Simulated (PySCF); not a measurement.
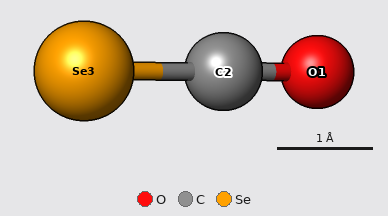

The structure (ball-and-stick view, seen at a tilt; atoms are numbered from 1 in the order of the input). Bond lengths as drawn: C–O 1.15 Å and C–Se 1.71 Å.

Single-point calculation of COSe (charge +1)

- system: COSe, charge +1, multiplicity 2
- method: B2PLYP/def2-TZVP, UKS (PySCF 2.14.0)

The geometry is that of the parent species in another charge or spin state. The geometry comes from this level: PBE0-D4/def2-TZVP.

### Input (input.py)
```python
from pyscf import gto, dft, mp

mol = gto.M(
    atom='''
O     -0.819960     0.994920    -0.346520
C     -0.114120     0.138480    -0.048230
Se     0.934090    -1.133390     0.394750
''',
    verbose=3,
    spin=1,
    charge=1,
    basis='def2-tzvp',
    max_memory=1860,
)

mf = dft.UKS(mol)
mf.xc = '0.53*HF + 0.47*B88, 0.73*LYP'
mf.conv_tol = 1e-10
mf.grids.level = 5
mf.kernel()
if not mf.converged:
    mf = mf.newton().run(mf.mo_coeff, mf.mo_occ)

pt = mp.MP2(mf, frozen=11).run()
energy = mf.e_tot + 0.27 * pt.e_corr
print('PT2 part  %.8f' % (0.27 * pt.e_corr))
print('Final energy', energy)
```

Command:
```bash
OMP_NUM_THREADS=1 python input.py
```

### Output
```
WARN: HOMO -0.300158045831533 >= LUMO -0.30015804583153

converged SCF energy = -2513.90517158346  <S^2> = 0.77086161  2S+1 = 2.0207539
E(UMP2) = -2514.64806874015  E_corr = -0.742897156693165
E(SCS-UMP2) = -2514.61219506807  E_corr = -0.707023484612033
PT2 part  -0.20058223
Final energy -2514.105753815764
```

### Results in brief

```json
{"quantity": "outcome", "value": "converged"}
{"quantity": "total energy", "value": "−2514.105754 hartree"}
{"quantity": "SCF energy", "value": "−2513.905172 hartree"}
{"quantity": "basis functions", "value": "110"}
{"quantity": "⟨S²⟩", "value": "0.771"}
{"quantity": "hardware", "value": "1 thread of Arm Neoverse N1, 24 GiB of memory available, shared host"}
{"quantity": "wall time", "value": "53 s"}
{"quantity": "peak memory", "value": "0.58 GiB"}
```

### Remarks

Further notes kept with the run: dipole of an ion depends on the origin.
